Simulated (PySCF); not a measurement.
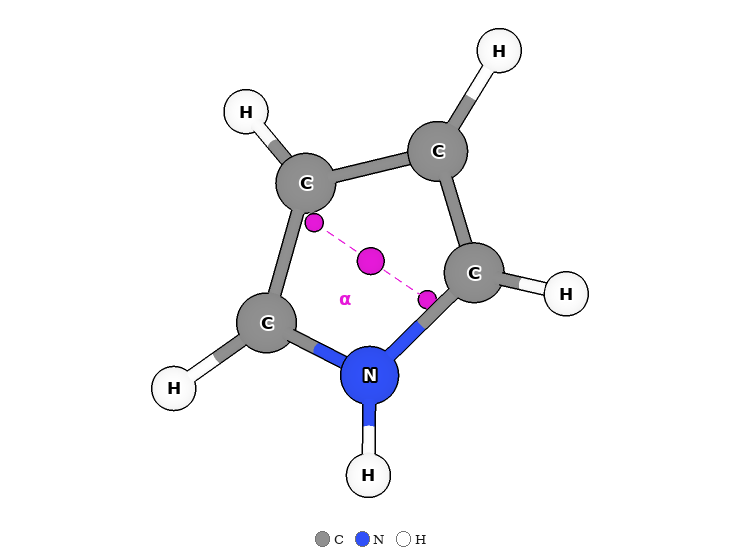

The small points mark where nucleus-independent chemical shifts (NICS) were computed: at the centre of each lettered ring and 1 Å above and below it. The computed structure is the end point of a PBE0-D3(BJ)/def2-SVP optimisation. No frequency run is at hand to confirm it as a minimum. Properties computed with GIAO WP04/pcSseg-2 NMR shielding, non-relativistic, gas phase (PySCF 2.14.0).

Give NICS(0), NICS(1) and the out-of-plane component NICS(1)zz for each ring (means of the two sides).

```
ring  members  NICS(0)  NICS(1)  NICS(1)zz
   α      C4N    −14.4    −10.2      −30.6
```

Values in ppm.

> What do the values say about the ring currents?

Ring α: diatropic, as in an aromatic ring. NICS is one index among several.

The WP04/pcSseg-2 NMR shielding run behind this (10 atoms in its input) took 28 s on one thread (processor not recorded).
